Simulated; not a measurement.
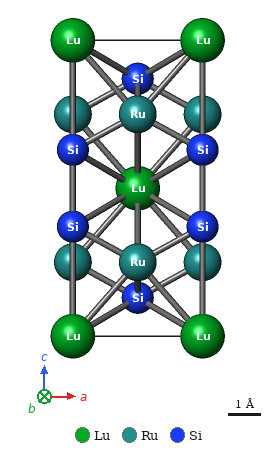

Crystalline LuSi$_{2}$Ru$_{2}$ (built on the ThCr2Si2 type), before the relaxation. A ball-and-stick model of the conventional cell (2 times the calculation's cell), seen along the b axis. Lengths and directions refer to the drawn axes.

Case: volume 15.898 Å^3/atom.

These are results of an electronic-structure code, DFT HSE06, scalar-relativistic, plane waves, PAW, not measurements.

The input:
```yaml
crystal:
  lattice:
    - [-2.057613716, 2.057613716, 4.6936743215]
    - [2.057613716, -2.057613716, 4.6936743215]
    - [2.057613716, 2.057613716, -4.6936743215]
  atoms:
    - { symbol: Lu, position: [0.0, 0.0, 0.0] }
    - { symbol: Ru, position: [0.75, 0.25, 0.5] }
    - { symbol: Ru, position: [0.25, 0.75, 0.5] }
    - { symbol: Si, position: [0.370216107, 0.370216107, 0.0] }
    - { symbol: Si, position: [0.629783893, 0.629783893, 0.0] }
basis:
  ecutwfc: 420
  ecutrho_ratio: 4
kpoints:
  mp_grid: { grid: [8, 8, 8] }
hamiltonian:
  xc: hse06
scf:
  occupations: { method: gaussian, width: 0.05 }
output:
  forces: true
  stress: true
  eigenvalues: true
relax:
  f_tol: 0.01
  max_steps: 40
  cell: { stress_tol: 0.1, fix: [volume] }
```

Launched with:
```bash
dft run input.yaml --threads 4 --pin off --max-ram 8192MiB --backend cpu --events-out ev --progress --plain --runs-dir out
```

> Where does the relaxation end?

The largest moves relative to the cell, 0.027 Å, are those of Si4 and Si5. Si4 goes along −c. Lu and Ru stay in place. The drawn cell changes at constant volume: a = b 4.115 → 4.132 Å (+0.4 %), c 9.387 → 9.312 Å (−0.8 %). Near-neighbour distances that change, for instance: Lu1–Si4 3.475 → 3.421 Å, Si4–Si5 2.437 → 2.471 Å, Lu1–Si4 (another image) 3.155 → 3.172 Å, Ru2–Ru3 2.910 → 2.922 Å. The space group stays I4/mmm (No. 139). After 2 accepted moves (3 points after the start) the energy has fallen by 3.2 meV per atom. The largest force component goes from 0.48 to 0.00028 eV/Å. The pressure goes from 1.02 to 1.69 GPa. The SCF was repeated once at an unchanged geometry on a basis and grid sized afresh for the cell, which shifted the energy by less than 0.05 meV per atom at most. The run took 13 min on 4 threads of Arm Neoverse V1 (shared host), peak memory 6 GiB.

Step by step:

```
step  E − E(0), meV/atom  largest force component, eV/Å  pressure, GPa                      note
   0                0.00                         0.4788           1.02                          
   1               -2.59                         0.0726           1.44                          
   2               -3.17                         0.0004           1.69                          
   3               -3.18                         0.0003           1.69  same geometry, new basis
```

The structure at the end:

```
Lu Ru Si
1.0
    -2.06590    2.06590    4.65609
     2.06590   -2.06590    4.65609
     2.06590    2.06590   -4.65609
Lu Ru Si
1 2 2
Direct
  0.00000 0.00000 0.00000
  0.75000 0.25000 0.50000
  0.25000 0.75000 0.50000
  0.36733 0.36733 0.00000
  0.63267 0.63267 0.00000
```
